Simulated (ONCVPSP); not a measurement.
# Pseudopotential generation, with input and output: Au

System: gold (Au, Z = 79), core [Kr] 4d10, reference valence 4f14 5s2 5p6 5d10 6s1, valence charge 33.
Method: ONCV potential, PBE, fully relativistic, made with ONCVPSP 4.0.1.

Input file:
```
# ATOM AND REFERENCE CONFIGURATION
# atsym  z   nc   nv     iexc    psfile
  Au 79.00    9    5        4      upf
#
#   n    l    f
    1    0    2.00
    2    0    2.00
    2    1    6.00
    3    0    2.00
    3    1    6.00
    3    2   10.00
    4    0    2.00
    4    1    6.00
    4    2   10.00
    4    3   14.00
    5    0    2.00
    5    1    6.00
    5    2   10.00
    6    0    1.00
#
# PSEUDOPOTENTIAL AND OPTIMIZATION
# lmax
    3
#
#   l,   rc,      ep,       ncon, nbas, qcut
    0    1.45    0.00    3    7    9.60
    1    1.30    0.00    4    7   12.80
    2    1.35    0.00    4    8   10.00
    3    0.65    0.00    4    9   42.20
#
# LOCAL POTENTIAL
# lloc, lpopt,  rc(5),   dvloc0
    3    5    0.65    0.00
#
# VANDERBILT-KLEINMAN-BYLANDER PROJECTORs
# l, nproj, debl
    0    2    2.80
    1    2    1.70
    2    1    1.10
    3    0    1.80
#
# MODEL CORE CHARGE
# icmod, fcfact, rcfact
    1    0.70    0.00
#
# LOG DERIVATIVE ANALYSIS
# epsh1, epsh2, depsh
   -5.00    5.00    0.04
#
# OUTPUT GRID
# rlmax, drl
    6.00    0.01
#
# TEST CONFIGURATIONS
# ncnf
    4
# nvcnf
#   n    l    f
    5
    4    3   14.00
    5    0    2.00
    5    1    6.00
    5    2   10.00
    6    0    0.00
#
    5
    4    3   14.00
    5    0    2.00
    5    1    6.00
    5    2    9.00
    6    0    0.00
#
    5
    4    3   14.00
    5    0    2.00
    5    1    6.00
    5    2    8.00
    6    0    0.00
#
    6
    4    3   14.00
    5    0    2.00
    5    1    6.00
    5    2    9.00
    6    0    1.00
    6    1    1.00
#
```

Run as:
```bash
oncvpspr.x < Au.dat > Au.out
```

Output (extracts):
```
ONCVPSP  (Optimized Norm-Conservinng Vanderbilt PSeudopotential)
relativistic version 4.0.1

#   n    l    f        energy (Ha)
    1    0    2.00    -2.9640719D+03
    2    0    2.00    -5.2254295D+02
    2    1    6.00    -4.3353477D+02    -5.0100331D+02
    3    0    2.00    -1.2331907D+02
    3    1    6.00    -9.8764731D+01    -1.1365341D+02
    3    2   10.00    -7.9554891D+01    -8.2754052D+01
    4    0    2.00    -2.6765300D+01
    4    1    6.00    -1.9075271D+01    -2.2645482D+01
    4    2   10.00    -1.1680170D+01    -1.2344908D+01
    4    3   14.00    -2.9109024D+00    -3.0509526D+00
    5    0    2.00    -3.9729321D+00
    5    1    6.00    -2.0339435D+00    -2.6393128D+00
    5    2   10.00    -2.3194165D-01    -2.8800108D-01
    6    0    1.00    -2.1242750D-01

Reference configufation results
  iterations    28
  all-electron total energy (Ha)   -1.90480965D+04

Begin loop to  construct optimized pseudo wave functions
and semi-local pseudopoentials for all angular momenta

Calculating optimized projector #   1

 for l=   0

    Fraction of norm inside rc  0.945153
    Optimizing pswf for qcut=   9.60 a_B^-1,  ecut=  46.08 Ha
    Residual kinetic energy error=  5.70D-07 Ha

    Energy error per electron        Cutoff
         Ha          eV             Ha
         0.01000     0.27211       25.28
         0.00100     0.02721       31.74
         0.00010     0.00272       36.66
         0.00001     0.00027       41.00

Calculating optimized projector #   2

 for l=   0

    Fraction of norm inside rc  0.053042
    Optimizing pswf for qcut=   9.60 a_B^-1,  ecut=  46.08 Ha
    Residual kinetic energy error=  1.70D-07 Ha

    Energy error per electron        Cutoff
         Ha          eV             Ha
         0.01000     0.27211       20.41
         0.00100     0.02721       28.38
         0.00010     0.00272       34.58
         0.00001     0.00027       39.30

WARNING wellstate: negative energy specified for n= 6 l=  1
WARNING scattering state with energy  0.25000000
WARNING will be used for the first projector

   Wellstate for l =  1  n =  6 kap= -2
     eigenvalue =   0.2500
     asymptotic potential =   0.7500
     half-point radius =  3.8047

Calculating optimized projector #   1

 for l=   1

    Fraction of norm inside rc  0.732133
    Optimizing pswf for qcut=  12.78 a_B^-1,  ecut=  81.71 Ha
    Residual kinetic energy error=  1.43D-07 Ha
 ERROR pspot:  first pseudo wave function has node,          program will stop
 ERROR pspot: try changing psp parameters for this l
```

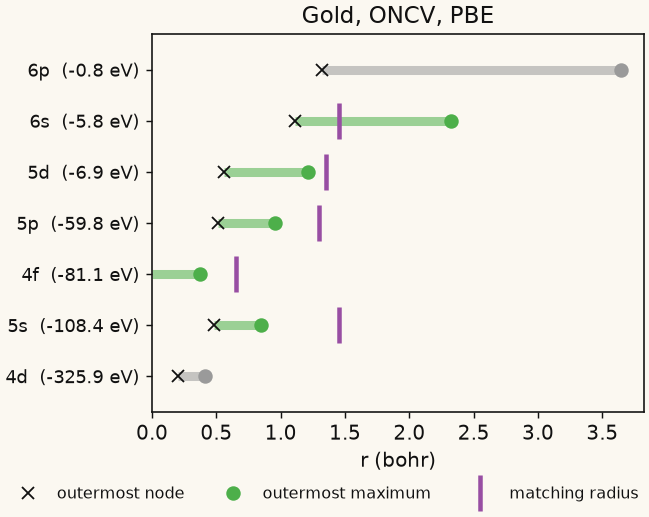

*Outer shells of the all-electron reference atom: each bar runs from the outermost node (or the nucleus) to the outermost maximum of u(r); the tick is the radius chosen for the pseudo-wave. Shells without a tick have no pseudo-wave of their own. Levels, nodes and maxima are from ld1.x, scalar-relativistic.*

- Radii against the shells: 5s: 1.45 bohr, outside the maximum; 4f: 0.65 bohr, outside the maximum; 5p: 1.30 bohr, outside the maximum; 5d: 1.35 bohr, outside the maximum; 6s: 1.45 bohr, between node and maximum.

Outcome:

- outcome: ended with an error
- hardware: 1 CPU thread, shared host

Diagnosis:

The generator stopped with the message “ERROR pspot: first pseudo wave function has node, program will stop”. In words: the optimised pseudo-wave of the first projector has a node, so the radial equation cannot be inverted for a potential. It was at work on the p channel when it stopped.

Time and hardware: the ONCVPSP run behind this lasted 0.45 s of wall time on one thread (processor not recorded).
